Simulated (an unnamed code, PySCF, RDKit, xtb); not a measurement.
# Solving SiNH2O+, step by step

Only the formula SiNH2O+ is given (charge +1). Aim: find the structure of lowest free energy at 600 K, then its properties.

Plan: many cheap relaxations first (GFN2-xTB), then density-functional screening, relaxation at BLYP-D3(BJ)/def2-SVP, vibrations and a final energy. The numbers are computed, not measured.

7 further runs of the same task are left out: 7 set aside as unsound or not needed.

**1. Candidates**

All bonding patterns within simple valence rules are listed by program: one Lewis structure each, at most two rings and one unusual centre or charged pair. O–O, O–halogen and N–halogen bonds and N–N–N chains are not drawn. That gives 22 candidates.

c119 N=[O+][SiH] (triplet); c188 [NH+]1=[SiH]O1; c247 N1[OH+][Si]1 (triplet); c297 O=[N+]=[SiH2]; c318 [NH+]#[Si]O; c349 N1=[O+][SiH2]1; c425 N1[OH+][Si]1; c461 N=[O+][SiH]; c487 [NH2+]1O[Si]1; c491 [OH2+]N=[Si] (triplet); c543 O=[NH+][SiH]; c585 N[O+]=[Si] (triplet); c618 [NH2+]=[Si]=O; c633 O[NH+]=[Si]; c650 O[NH+]=[Si] (triplet); c652 [NH2+]1O[Si]1 (triplet); c684 O=[NH+][SiH] (triplet); c703 N[O+]=[Si]; c742 O[N+]#[SiH]; c826 N1=[SiH][OH+]1; c928 N#[Si][OH2+]; c993 [OH2+]N=[Si].

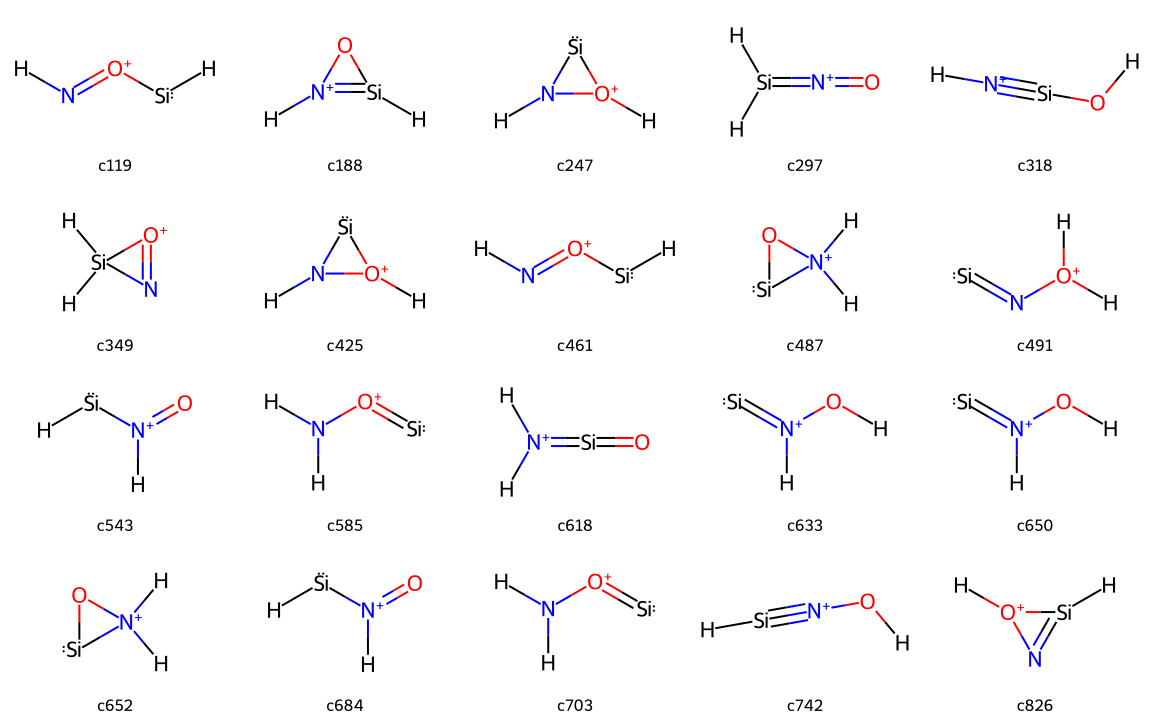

Structural formulas of the candidates (the first 20).

Candidates are built by distance geometry, with a force field where one applies, in up to four conformers (letters a to d). 16 starts with atoms placed at random are added, to find patterns that the rules miss.

**2. First filter: tight binding**

All 45 starts are relaxed the same way. One of them, c826a (enumerated, embedded by distance geometry and MMFF94), in full:

Contents of start.xyz:

```xyz
5
c826a
N     -1.413659     0.564175     3.033157
O     -1.408189     1.714282     2.107625
Si    -0.128034     0.741215     1.862519
H     -0.371728    -0.235339     0.799092
H     -1.145950     2.534264     2.609345
```

Run with:

```bash
$ xtb start.xyz --gfn 2 --opt --chrg 1
```

Log (excerpt; [...] marks lines left out):

```text
* xtb version 6.7.1
[...]
          :  # basis functions                  20          :
[...]
          :  # electrons                        16          :
[...]
          :  Hamiltonian                  GFN2-xTB          :
[...]
          :  net charge                          1          :
          :  unpaired electrons                  0          :
[...]
   *** convergence criteria satisfied after 16 iterations ***
[...]
   *** GEOMETRY OPTIMIZATION CONVERGED AFTER 41 ITERATIONS ***
[...]
   *** convergence criteria satisfied after 3 iterations ***
[...]
         ::                     SUMMARY                     ::
         :::::::::::::::::::::::::::::::::::::::::::::::::::::
         :: total energy              -9.203543722266 Eh    ::
         :: gradient norm              0.000913902944 Eh/a0 ::
         :: HOMO-LUMO gap              2.227826316725 eV    ::
         ::.................................................::
         :: SCC energy                -9.273150934707 Eh    ::
         :: -> isotropic ES            0.130515017469 Eh    ::
         :: -> anisotropic ES         -0.013908276496 Eh    ::
         :: -> anisotropic XC         -0.020015085843 Eh    ::
         :: -> dispersion             -0.001471673530 Eh    ::
         :: repulsion energy           0.069607212440 Eh    ::
         :: add. restraining           0.000000000000 Eh    ::
         :: total charge               1.000000000000 e     ::
         :::::::::::::::::::::::::::::::::::::::::::::::::::::
[...]
         8        2.0000           -0.6034668             -16.4212 (HOMO)
         9                         -0.5215957             -14.1933 (LUMO)
[...]
          | TOTAL ENERGY               -9.203543722266 Eh   |
          | GRADIENT NORM               0.000913902944 Eh/α |
          | HOMO-LUMO GAP               2.227826316725 eV   |
           -------------------------------------------------
[...]
```

**3. Distinct minima at GFN2-xTB**

45 of the 45 relaxations converged; 21 ended on a minimum already found. 24 distinct structures remain, the lowest 22 here:

| label | start | SMILES after | spin | energy (kcal/mol) | note |
| --- | --- | --- | --- | --- | --- |
| c618a | drawn and random | [NH2+]=[Si]=O | singlet | 0.0 |  |
| c402 | random and drawn | [NH][Si][OH] ‡ | singlet | 12.6 |  |
| c703a | drawn | N[O+]=[Si] | singlet | 56.9 |  |
| c357 | random and drawn | [NH2+]1O[Si]1 | singlet | 68.1 |  |
| c633a | drawn | O[NH+]=[Si] | singlet | 76.2 |  |
| c523 | random and drawn | N#[Si][OH2+] | singlet | 78.0 |  |
| c262 | random and drawn | [NH+]1=[SiH]O1 | singlet | 79.8 |  |
| c742a | drawn | O[N+]#[SiH] | singlet | 81.6 |  |
| c130 | random and drawn | [OH2+]N=[Si] | singlet | 93.8 |  |
| c247b | drawn | [NH][Si][OH] ‡ | triplet | 96.6 |  |
| c461a | drawn | N=[O+][SiH] | singlet | 106.3 |  |
| c952 | random and drawn | O=[N+]=[SiH2] | singlet | 110.8 |  |
| c543a | drawn and random | O=[NH+][SiH] | singlet | 121.9 |  |
| c349a | drawn | N1=[O+][SiH2]1 | singlet | 124.7 |  |
| c585b | drawn | [NH2][O][Si] ‡ | triplet | 128.2 |  |
| c119b | drawn | N=[O+][SiH] | triplet | 130.2 |  |
| c650a | drawn | [OH][NH][Si] ‡ | triplet | 137.2 |  |
| c491a | drawn | [N][Si].[OH2] ‡ | triplet | 139.5 | fell apart |
| c247a | drawn | [OH][NH][Si] ‡ | triplet | 140.5 | bonds changed |
| c684b | drawn | O=[NH+][SiH] | triplet | 143.5 |  |
| c593 | random | [H][H].[O][N][Si] ‡ | singlet | 148.5 | fell apart |
| c007 | random | [H][H][N]1[O][Si]1 ‡ | singlet | 151.1 | loosely bound |

‡ marks the bonded skeleton alone, with all bonds drawn single: no Lewis structure was assigned that passes a check against the bond lengths.

GFN2-xTB has no spin polarisation, so it can't rank spin states and is rough for open shells.

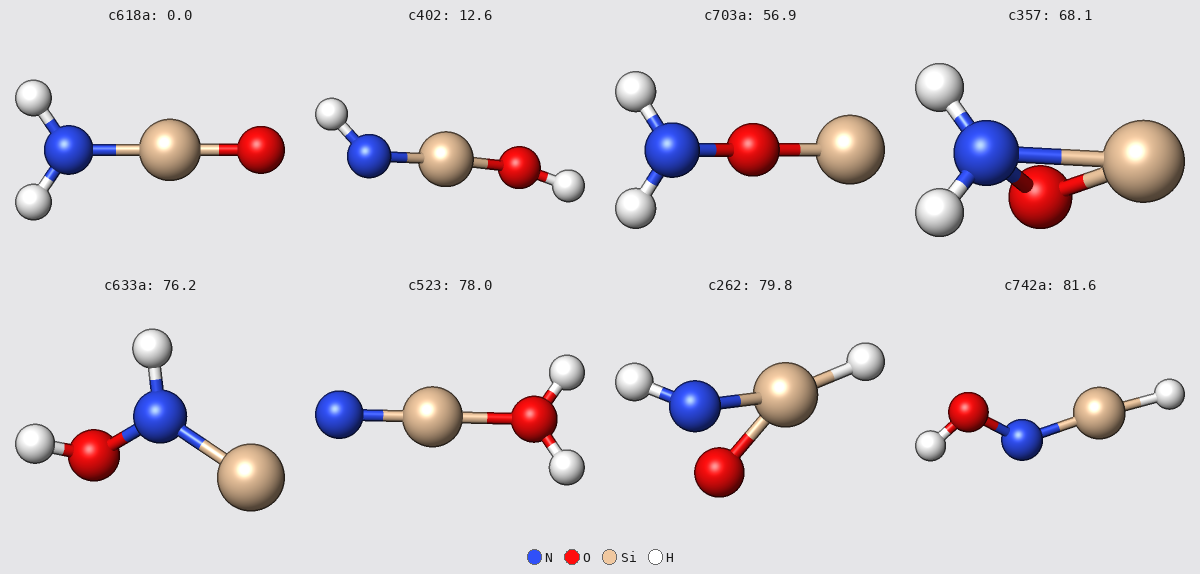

The 8 lowest minima that did not fall apart, with their GFN2-xTB energies in kcal/mol.

**4. Second filter: single points**

A choice of the minima (the low ones first, few conformers of a pattern, up to a cap) and the lowest that fell apart get a single point at r2SCAN-D4/def2-SVP on the tight-binding geometry, and one at HF/STO-3G for comparison. The lowest singlets are also tried as triplets at the same geometry (label ending in t). The first, c618a:

Contents of input.yaml:

```yaml
basis:
  gaussian: {orbitals: def2-SVP}
crystal:
  periodic: [false, false, false]
  atoms:
    - {symbol: "N", position_ang: [-1.346528, 1.308770, 1.591853]}
    - {symbol: O, position_ang: [0.678625, 0.254651, 3.731190]}
    - {symbol: Si, position_ang: [-0.279821, 0.753138, 2.717835]}
    - {symbol: H, position_ang: [-2.255486, 1.724201, 1.818746]}
    - {symbol: H, position_ang: [-1.179684, 1.280648, 0.581004]}
total_charge: 1
hamiltonian: {xc: r2scan, dispersion: d4}
scf: {lower_state_search: off}
output: {orbitals: {seedname: orbitals}}
```

Run with:

```bash
$ dft run input.yaml --threads 1 --pin off --max-ram 2610MiB --events-out events.jsonl --progress --plain --runs-dir runs
```

Log (excerpt; [...] marks lines left out):

```text
Warning: RAYON_NUM_THREADS=1 ignored (pool sized by the plan → 1); use --threads N
Functional definition: r2SCAN
  name "r2SCAN"
[...]
627 factors; their error is unknown
[...]
mean field -11430.46225791 eV, -420.0617401324 hartree, gradient 8.3e-6 eV, S^2 0.000000; 0 other end points of the search recorded, 0 dependent functions left out
reference -11430.46226497 eV, -420.0617403920 hartree; 15, 15 occupied and 41, 41 virtual orbitals, 627 factors
Total energy: -11430.47592997 eV, -420.0622425717 hartree
Checks for a lower state left out: stability, starts, cluster_reference, orbital_swaps, neighbouring_geometries, increment
```

Run time: 1.1 s. Hardware: 1 thread of AMD EPYC 7R43 (Zen 3), shared host.

Relative energies in kcal/mol, each column from its lowest structure that stays in one piece:

| label | SMILES | spin | GFN2-xTB | HF/STO-3G | r2SCAN-D4/def2-SVP |
| --- | --- | --- | --- | --- | --- |
| c618a | [NH2+]=[Si]=O | singlet | 0.0 | 55.1 | 0.0 |
| c357 | [NH2+]1O[Si]1 | singlet | 68.1 | 0.0 | 11.5 |
| c402 | [NH][Si][OH] ‡ | singlet | 12.6 | 88.7 | 14.6 |
| c703a | N[O+]=[Si] | singlet | 56.9 | 17.4 | 19.9 |
| c402t | [NH][Si][OH] ‡ | triplet | – | – | 68.6 |
| c618at | [NH2+]=[Si]=O | triplet | – | – | 85.1 |
| c491a | [N][Si].[OH2] ‡ | triplet | 139.5 | 90.8 | 91.0 |
| c357t | [NH2+]1O[Si]1 | triplet | – | – | 94.5 |

‡ marks the bonded skeleton alone, with all bonds drawn single: no Lewis structure was assigned that passes a check against the bond lengths.

**5. Patterns that tight binding lost**

Some ordinary bonding patterns rearranged or fell apart under GFN2-xTB. Their starts are relaxed at r2SCAN-D4/def2-SVP instead (label ending in r). The first, c826ar:

Contents of input.yaml:

```yaml
basis:
  gaussian:
    orbitals: def2-SVP
crystal:
  periodic: [false, false, false]
  atoms:
    - {symbol: N, position_ang: [-1.413659, 0.564175, 3.033157]}
    - {symbol: O, position_ang: [-1.408189, 1.714282, 2.107625]}
    - {symbol: Si, position_ang: [-0.128034, 0.741215, 1.862519]}
    - {symbol: H, position_ang: [-0.371728, -0.235339, 0.799092]}
    - {symbol: H, position_ang: [-1.145950, 2.534264, 2.609345]}
total_charge: 1
hamiltonian:
  xc: {name: r2SCAN}
  dispersion: d4
scf:
  lower_state_search: off
relax:
  f_tol: 0.01
output:
  orbitals: {seedname: orbitals}
```

Run with:

```bash
$ dft run input.yaml --threads 1 --pin off --max-ram 2610MiB --events-out events.jsonl --progress --plain --runs-dir runs
```

Log (excerpt; [...] marks lines left out):

```text
Warning: RAYON_NUM_THREADS=1 ignored (pool sized by the plan → 1); use --threads N
[...]
[... 2 set-up lines as earlier in the session ...]
[...]
627 factors; their error is unknown
[...]
mean field -11425.12377451 eV, -419.8655544864 hartree, gradient 2.3e-6 eV, S^2 0.000000; 0 other end points of the search recorded, 0 dependent functions left out
[...]
reference -11425.12378143 eV, -419.8655547404 hartree; 15, 15 occupied and 41, 41 virtual orbitals, 627 factors
[...]
Atom 1 at    -1.517645     1.823154     2.103979 Å, force    -0.001306     0.008256     0.000302 eV/Å
Atom 2 at    -0.624271     0.384719     1.856076 Å, force     0.000800    -0.003405    -0.002271 eV/Å
Atom 3 at    -0.013328    -0.098827     0.602885 Å, force     0.001129     0.000610    -0.000353 eV/Å
Atom 4 at    -1.120482     2.650096     2.454752 Å, force    -0.000854    -0.005820    -0.001273 eV/Å
Dipole moment:     0.594689    -0.058376    -0.647859 e Å
Checks for a lower state left out: stability, starts, cluster_reference, orbital_swaps, neighbouring_geometries, increment
```

It took 16 s on 1 thread of AMD EPYC 7R43 (Zen 3), shared host.

Energies at r2SCAN-D4/def2-SVP after that relaxation, from the lowest structure of the screen (which was not relaxed at this level):

| label | SMILES | spin | energy (kcal/mol) |
| --- | --- | --- | --- |
| c826ar | [N][SiH][OH] ‡ | singlet | 88.9 |

‡ marks the bonded skeleton alone, with all bonds drawn single: no Lewis structure was assigned that passes a check against the bond lengths.

**6. Refinement at BLYP-D3(BJ)/def2-SVP**

4 candidates are relaxed at BLYP-D3(BJ)/def2-SVP (chosen among the lowest in one piece). The first, c618a:

Contents of input.yaml:

```yaml
crystal:
  periodic: [false, false, false]
  atoms:
    - {symbol: "N", position_ang: [-1.346528, 1.308770, 1.591853]}
    - {symbol: O, position_ang: [0.678625, 0.254651, 3.731190]}
    - {symbol: Si, position_ang: [-0.279821, 0.753138, 2.717835]}
    - {symbol: H, position_ang: [-2.255486, 1.724201, 1.818746]}
    - {symbol: H, position_ang: [-1.179684, 1.280648, 0.581004]}
basis:
  gaussian: {orbitals: def2-SVP}
total_charge: 1
hamiltonian: {xc: {name: BLYP}, dispersion: d3bj}
scf: {lower_state_search: off}
relax: {f_tol: 0.003}
```

Run with:

```bash
$ dft run input.yaml --threads 1 --pin off --max-ram 2610MiB --events-out events.jsonl --progress --plain --runs-dir runs
```

Log (excerpt; [...] marks lines left out):

```text
Warning: RAYON_NUM_THREADS=1 ignored (pool sized by the plan → 1); use --threads N
[...]
Functional definition: BLYP
  name "BLYP"
[...]
627 factors; their error is unknown
[...]
mean field -11432.63462085 eV, -420.1415729983 hartree, gradient 8.1e-7 eV, S^2 0.000000; 0 other end points of the search recorded, 0 dependent functions left out
[...]
reference -11432.63485271 eV, -420.1415815189 hartree; 15, 15 occupied and 41, 41 virtual orbitals, 627 factors
[...]
Atom 1 at     0.701212     0.243045     3.754491 Å, force    -0.001749     0.001045    -0.001968 eV/Å
Atom 2 at    -0.287284     0.757643     2.710419 Å, force    -0.000216    -0.000147    -0.000002 eV/Å
Atom 3 at    -2.269952     1.729989     1.830607 Å, force    -0.000609     0.000180     0.002116 eV/Å
Atom 4 at    -1.169409     1.276210     0.564841 Å, force     0.001871    -0.000849    -0.000607 eV/Å
Dipole moment:    -0.700791     0.364859    -0.740198 e Å
Checks for a lower state left out: stability, starts, cluster_reference, orbital_swaps, neighbouring_geometries, increment
```

It took 6 s on 1 thread of AMD EPYC 7R43 (Zen 3), shared host.

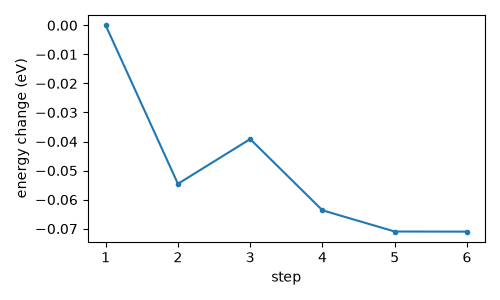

Energy along the run, all evaluated steps.

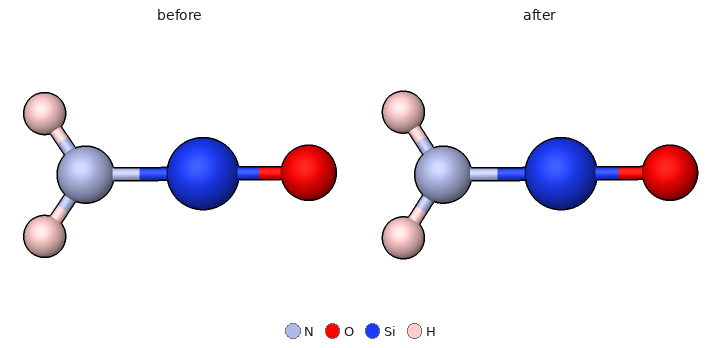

Before and after, at one scale.

After the run. Bond lengths: N1–Si3 1.653 Å, O2–Si3 1.527 Å, N1–H4 1.033 Å, N1–H5 1.033 Å. Angles: N1–Si3–O2 180.0°, Si3–N1–H4 122.8°, Si3–N1–H5 122.8°, H4–N1–H5 114.4°.

**7. After refinement**

| label | spin | r2SCAN-D4/def2-SVP (kcal/mol) | BLYP-D3(BJ)/def2-SVP, relaxed (kcal/mol) | time |
| --- | --- | --- | --- | --- |
| c618a | singlet | 0.0 | 0.0 | 6 s |
| c357 | singlet | 11.5 | 6.7 | 6 s |
| c402 | singlet | 14.6 | 11.7 | 20 s |
| c703a | singlet | 19.9 | 13.2 | 6.3 s |

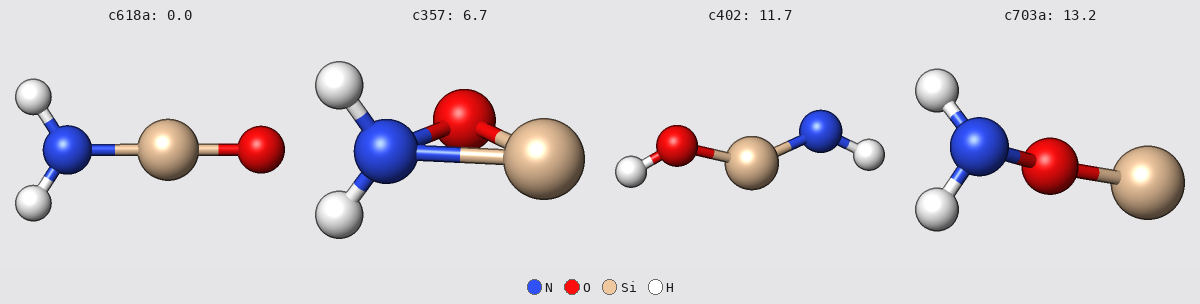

The relaxed structures, with energies at BLYP-D3(BJ)/def2-SVP in kcal/mol.

**8. Are they minima? Harmonic frequencies**

The lowest few in one piece go on as finalists (c703a drops out). Harmonic vibrations at BLYP-D3(BJ)/def2-SVP test each finalist and give the zero-point energy and the thermal terms. The first, c618a:

Contents of input.yaml:

```yaml
crystal:
  periodic: [false, false, false]
  atoms:
    - {symbol: "N", position_ang: [-1.357461, 1.314520, 1.580270]}
    - {symbol: O, position_ang: [0.701212, 0.243045, 3.754491]}
    - {symbol: Si, position_ang: [-0.287284, 0.757643, 2.710419]}
    - {symbol: H, position_ang: [-2.269952, 1.729989, 1.830607]}
    - {symbol: H, position_ang: [-1.169409, 1.276210, 0.564841]}
basis:
  gaussian:
    orbitals: def2-SVP
total_charge: 1
hamiltonian:
  xc: {name: BLYP}
  dispersion: d3bj
scf:
  lower_state_search: off
phonons: {}
```

Run with:

```bash
$ dft run input.yaml --threads 1 --pin off --max-ram 2610MiB --events-out events.jsonl --progress --plain --runs-dir runs
```

Log (excerpt; [...] marks lines left out):

```text
Warning: RAYON_NUM_THREADS=1 ignored (pool sized by the plan → 1); use --threads N
[... 2 set-up lines as earlier in the session ...]
[...]
627 factors; their error is unknown
[...]
mean field -11432.70632088 eV, -420.1442079258 hartree, gradient 4.7e-7 eV, S^2 0.000000; 0 other end points of the search recorded, 0 dependent functions left out
[...]
reference -11432.70655455 eV, -420.1442165127 hartree; 15, 15 occupied and 41, 41 virtual orbitals, 627 factors
[...]
Atom 3 at    -2.269952     1.729989     1.830607 Å, force    -0.000576     0.000165     0.002105 eV/Å
Atom 4 at    -1.169409     1.276210     0.564841 Å, force     0.001873    -0.000849    -0.000618 eV/Å
Dipole moment:    -0.700792     0.364859    -0.740198 e Å
Vibrations: 204.89 206.03 414.74 755.43 851.76 1327.48 1426.54 3370.79 3464.60 cm⁻¹, zero-point energy 0.745285 eV
Checks for a lower state left out: stability, starts, cluster_reference, orbital_swaps, neighbouring_geometries, increment
```

Run time: 21 s. Hardware: 1 thread of AMD EPYC 7R43 (Zen 3), shared host.

**9. Zero-point energy and free-energy terms**

At 600 K and 1 atm, ideal gas, rigid rotor and harmonic oscillator:

| label | SMILES | spin | point group | lowest mode (cm⁻¹) | zero-point (kcal/mol) | G − E (kcal/mol) |
| --- | --- | --- | --- | --- | --- | --- |
| c618a | [NH2+]=[Si]=O | singlet | C2v | 205 | 17.2 | -19.3 |
| c357 | [NH2+]1O[Si]1 | singlet | Cs | 460 | 18.9 | -17.4 |
| c402 | [NH+]#[Si]O | singlet | C1 | 111 | 15.9 | -23.5 |

Chiral structures get −RT ln 2 for their mirror image.

**10. Energies at the top level**

Each finalist gets a single point at CCSD(T)/def2-TZVPP.

c618a, CCSD(T)/def2-TZVPP:

Edit input.yaml of step 8 so:

```diff
@@ -10,9 +10,6 @@
   gaussian:
-    orbitals: def2-SVP
+    orbitals: def2-TZVPP
 total_charge: 1
-hamiltonian:
-  xc: {name: BLYP}
-  dispersion: d3bj
-scf:
-  lower_state_search: off
-phonons: {}
+correlation:
+  method: ccsd_t
+  frozen_orbitals: {H: 0, O: 1, Si: 5, "N": 1}
```

Run with:

```bash
$ dft run input.yaml --threads 1 --pin off --max-ram 2610MiB --events-out events.jsonl --progress --plain --runs-dir runs
```

Log (excerpt; [...] marks lines left out):

```text
Warning: RAYON_NUM_THREADS=1 ignored (pool sized by the plan → 1); use --threads N
Functional definition: HF
  name "HF"
[...]
800 factors; integrals over basis functions are off by at most 1.1e-3 eV
[...]
mean field -11406.16408785 eV, -419.1687988528 hartree, gradient 6.5e-6 eV, S^2 0.000000; 0 other end points of the search recorded, 0 dependent functions left out
7 core orbitals not correlated: weight in the atoms' cores, before any rotation towards them, 1.000 or more for the frozen orbitals, at most 0.000 for the correlated occupied ones
reference -11406.16408785 eV, -419.1687988528 hartree; 8, 8 occupied and 117, 117 virtual orbitals, 800 factors
second order -15.03519041 eV of doubles, -0.00000000 eV of singles
cycle   1  -14.36812354 eV  change    6.7e-1 eV  update   1.5e-1
[...]
cycle  11  -15.02469130 eV  change    1.2e-5 eV  update   7.9e-6
perturbative correction -0.74747318 eV, -0.0274691327 hartree
Total energy: -11421.93625233 eV, -419.7484152067 hartree
```

Run time: 13 s. Hardware: 1 thread of AMD EPYC 7R43 (Zen 3), shared host; peak memory 0.66 GiB.

**11. c357 at CCSD(T)/def2-TZVPP**

Contents of input.yaml:

```yaml
crystal:
  periodic: [false, false, false]
  atoms:
    - symbol: N
      position_ang: [0.548673, 0.521276, 0.030826]
    - symbol: O
      position_ang: [-0.469669, -0.553938, 0.003720]
    - symbol: Si
      position_ang: [0.898829, -1.263945, -0.737390]
    - symbol: H
      position_ang: [0.744178, 0.784118, 1.014843]
    - symbol: H
      position_ang: [0.203259, 1.334909, -0.511658]
basis:
  gaussian:
    orbitals: def2-TZVPP
magnetization:
  spin_polarized: false
  initial_magnetization: 0
total_charge: 1
correlation:
  method: ccsd_t
  frozen_orbitals: {H: 0, O: 1, Si: 5, "N": 1}
```

Run with:

```bash
$ dft run input.yaml --threads 1 --pin off --max-ram 2610MiB --events-out events.jsonl --progress --plain --runs-dir runs
```

Log (excerpt; [...] marks lines left out):

```text
Warning: RAYON_NUM_THREADS=1 ignored (pool sized by the plan → 1); use --threads N
[... 2 set-up lines as earlier in the session ...]
[...]
802 factors; integrals over basis functions are off by at most 1.0e-3 eV
[...]
mean field -11405.90384377 eV, -419.1592350594 hartree, gradient 2.0e-6 eV, S^2 0.000000; 0 other end points of the search recorded, 0 dependent functions left out
7 core orbitals not correlated: weight in the atoms' cores, before any rotation towards them, 1.000 or more for the frozen orbitals, at most 0.000 for the correlated occupied ones
reference -11405.90384377 eV, -419.1592350594 hartree; 8, 8 occupied and 117, 117 virtual orbitals, 802 factors
second order -14.48094937 eV of doubles, -0.00000000 eV of singles
cycle   1  -14.33233788 eV  change    1.5e-1 eV  update   1.1e-1
[...]
cycle  12  -14.91805146 eV  change   -1.1e-6 eV  update   3.5e-6
perturbative correction -0.66904269 eV, -0.0245868654 hartree
Total energy: -11421.49093792 eV, -419.7320502040 hartree
```

It took 8.4 s on 1 thread of AMD EPYC 7R43 (Zen 3), shared host; peak memory 0.52 GiB.

For c402 the log finds that unrestricted Hartree-Fock orbitals lie lower, a sign to watch the closed-shell reference there.

(Continued in part 2 of 2.)
